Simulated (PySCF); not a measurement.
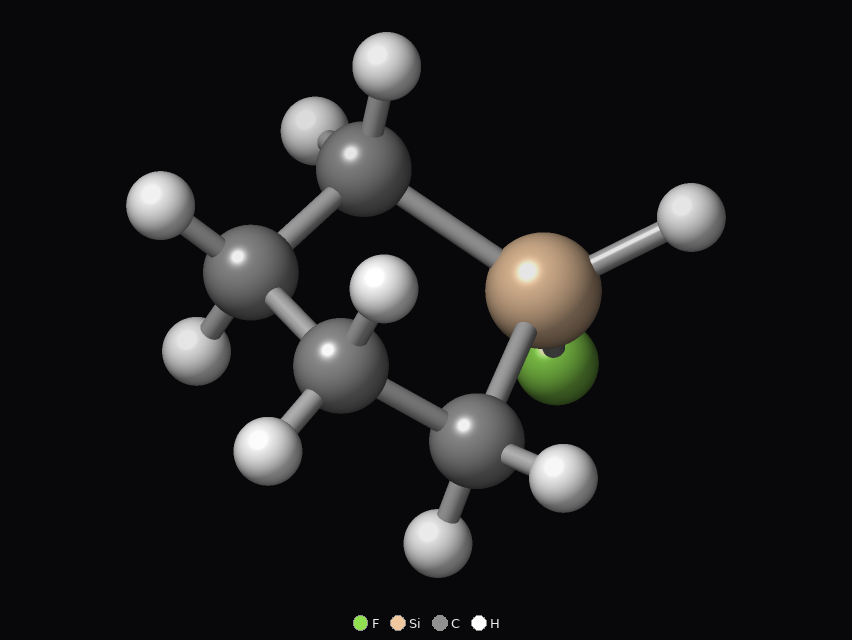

A ball-and-stick model of a molecule.

The geometry was computed by an optimisation with GFN2-xTB. No frequency run is at hand to confirm it as a minimum.

Give the formula.

C4H9FSi, 15 atoms: 4 carbon, 9 hydrogen, 1 fluorine and 1 silicon.

Give a SMILES string for it.

F[SiH]1CCCC1

Name some functional groups or characteristic bonds that it holds.

Among them: Si–H bond.

Does it have rings?

Independent rings (smallest set): 1 of 5 members.

Time and hardware: the TDDFT wB97X-D/def2-SVPD run behind this (15 atoms in its input) took 32 s of wall time on one thread of Arm Neoverse V1, with a peak memory of 0.84 GiB. The host was shared with other jobs, which can slow a run.
